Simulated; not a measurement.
CH$_{6}$OSn: several calculations on one system

Part 1: Relaxation

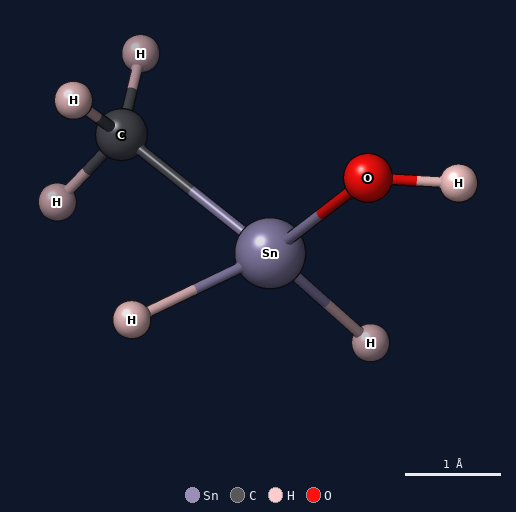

CH₆OSn, before the relaxation. The picture is a ball-and-stick view, seen at a tilt.

The run was meant to prepare an end point of a later path (reaction) calculation, from a guessed geometry; whether the relaxed structure still is that end point isn't judged here.

Theory: RKS B3LYP/def2-SVP.

The input:
```yaml
crystal:
  periodic: [false, false, false]
  atoms:
    - { symbol: Sn, position_ang: [0.194698, -0.090923, 0.066448] }
    - { symbol: C, position_ang: [1.047446, -0.01403, 2.026637] }
    - { symbol: H, position_ang: [0.441979, -0.166465, 2.935124] }
    - { symbol: H, position_ang: [1.847946, -0.769406, 1.98844] }
    - { symbol: H, position_ang: [1.519636, 0.978193, 2.066318] }
    - { symbol: H, position_ang: [1.878835, 0.145308, -0.186263] }
    - { symbol: O, position_ang: [-0.801536, 1.564148, -0.467616] }
    - { symbol: H, position_ang: [-1.677861, 1.358491, -0.820262] }
    - { symbol: H, position_ang: [-0.577442, -1.457117, -0.618928] }
basis:
  gaussian: { orbitals: def2-SVP }
hamiltonian:
  xc: b3lyp
relax:
  f_tol: 0.03
  max_steps: 50
output:
  orbitals: {}
```

Launched with:
```bash
dft run input.yaml --threads 2 --pin off --max-ram 3072MiB --backend cpu --events-out ev --progress --plain --runs-dir out
```

What does the optimiser find from here?

Answer. Over 10 accepted moves (11 points after the start) the energy falls by 0.708 eV. The largest force component goes from 1.5 to 0.0022 eV/Å. The line search rejected the trial step at point 9 of the run, counted from 0. The forces were under the threshold at step 8 (counted from 0), but the run went on from there. H6 moves most after the best rigid fit: 0.88 Å. By element the largest moves are H 0.88 Å, Sn 0.31 Å, O 0.17 Å, C 0.08 Å. Some distances before and after: Sn1–C2 2.139 → 2.168 Å, Sn1–H9 1.712 → 1.730 Å. Among the angles between lasting bonds that change: C2–Sn1–H6 74.9° → 112.5°, C2–Sn1–H9 125.1° → 111.5°, Sn1–C2–H3 122.1° → 110.3°.

Final geometry:

```xyz
9

Sn    0.4762   -0.0792   -0.0521
C     0.9794    0.0200    2.0542
H     0.0766   -0.1073    2.6690
H     1.6961   -0.7775    2.3015
H     1.4345    0.9958    2.2761
H     1.8453    0.1419   -1.0651
O    -0.6764    1.4881   -0.5482
H    -1.5798    1.4012   -0.2150
H    -0.3782   -1.5348   -0.4305
```

The end point in the same view:

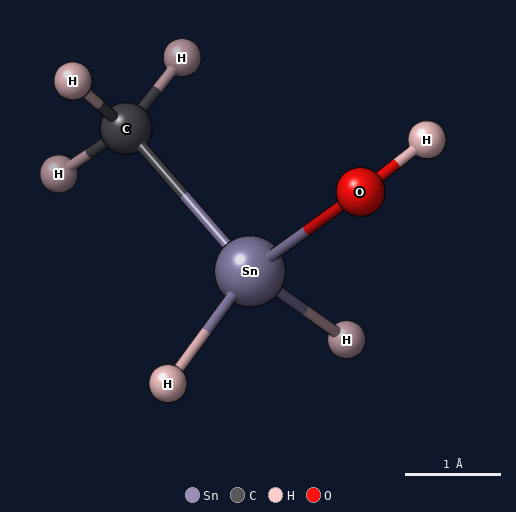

Part 2: Relaxation

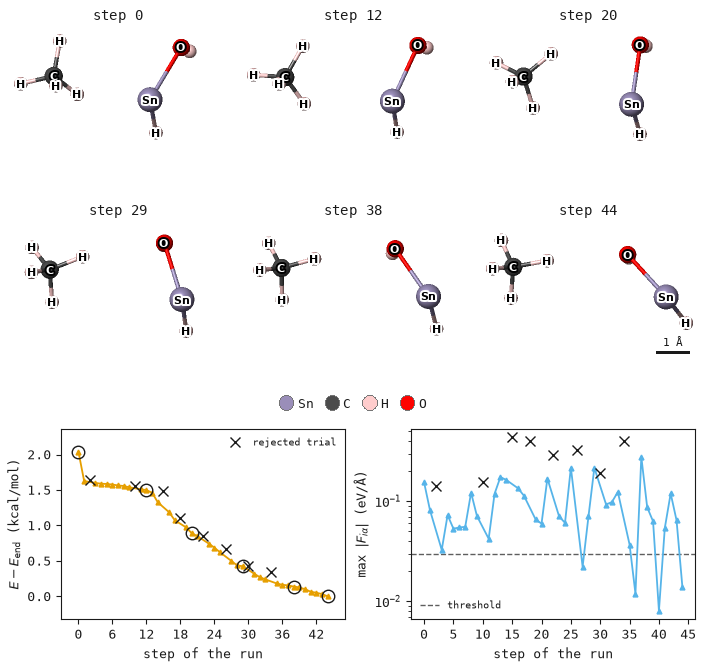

Frames of a relaxation of CH6OSn, marked on the history of the run. A ball-and-stick model, seen face on.

The run was meant to prepare an end point of a later path (reaction) calculation, from a guessed geometry; whether the relaxed structure still is that end point isn't judged here.

These are results of RKS B3LYP/def2-SVP, not measurements.

Input
```yaml
crystal:
  periodic: [false, false, false]
  atoms:
    - { symbol: Sn, position_ang: [0.075894, -0.041954, -1.128487] }
    - { symbol: C, position_ang: [1.552216, -0.023421, 1.881374] }
    - { symbol: H, position_ang: [0.583895, -0.536966, 1.796024] }
    - { symbol: H, position_ang: [2.110403, -0.469876, 2.714274] }
    - { symbol: H, position_ang: [1.392472, 1.044629, 2.074584] }
    - { symbol: H, position_ang: [2.143276, -0.146328, 0.957322] }
    - { symbol: O, position_ang: [-1.084695, 1.569576, -0.768576] }
    - { symbol: H, position_ang: [-1.865189, 1.363944, -0.235957] }
    - { symbol: H, position_ang: [-1.034573, -1.211405, -0.300658] }
basis:
  gaussian: { orbitals: def2-SVP }
hamiltonian:
  xc: b3lyp
relax:
  f_tol: 0.03
  max_steps: 50
output:
  orbitals: {}
```

Run as
```bash
dft run input.yaml --threads 2 --pin off --max-ram 3072MiB --backend cpu --events-out ev --progress --plain --runs-dir out
```

Describe the path.

Answer. H9 moves most after the best rigid fit: 1.87 Å. Largest moves by element: H 1.87 Å, Sn 1.43 Å, O 0.82 Å, C 0.35 Å. The energy falls by 2.04 kcal/mol in 36 accepted moves (44 points after the start). Largest force component: 0.15 eV/Å at the start, 0.014 eV/Å at the end. The line search rejected the trial steps at points 2, 10, 15, 18, 22, 26, 30, 34 of the run, counted from 0. The forces were under the threshold at step 27 (counted from 0), but the run went on from there. From step 0 to 12: H3 moves most (0.42 Å), energy −0.54 kcal/mol. From step 12 to 20: H8 moves most (0.50 Å), energy −0.61 kcal/mol. From step 20 to 29: Sn1 moves most (0.64 Å), energy −0.46 kcal/mol. From step 29 to 38: H9 moves most (0.46 Å), energy −0.29 kcal/mol. From step 38 to 44: H9 moves most (0.46 Å), energy −0.14 kcal/mol.

Limits of the set-up: the start holds two separate molecules, 2.7 Å apart at their closest, whose relative position is a soft coordinate and is computed without a dispersion correction.

Part 3: Path

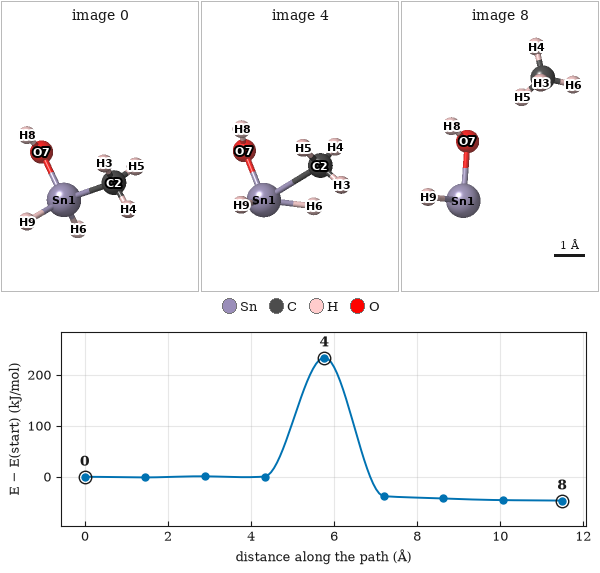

A search for the minimum-energy path of CH$_{6}$OSn by the nudged elastic band. Images are numbered from 0 (start) to 8 (end). A ball-and-stick model, seen at a tilt.

Level of theory: RKS B3LYP/def2-SVP. Run with 7 movable images; climbing image; force threshold 0.05 eV/Å; iteration limit 60; starting path through a guess of the saddle point.

What happens along the path, and what is the barrier?

The energy climbs by 234.1 kJ/mol to image 4 and then falls by 280.7 kJ/mol, so the end point sits at −46.7 kJ/mol. Breaking: Sn1–C2 (2.17 → 2.52 at the top → 5.06 Å), Sn1–H6 (1.72 → 1.71 at the top → 5.45 Å). Forming: C2–H6 (3.24 → 1.91 at the top → 1.10 Å). The band converged in 38 iterations. The largest component of the band force went from 48 to 0.027 eV/Å. The climbing image converged on the top of the path. Its vibrational analysis gives 2 imaginary modes over 30i cm⁻¹, so it isn't confirmed as a transition state.

Cost: 9.4 min on 2 threads of Arm Neoverse V1 (shared host), peak memory 0.18 GiB.
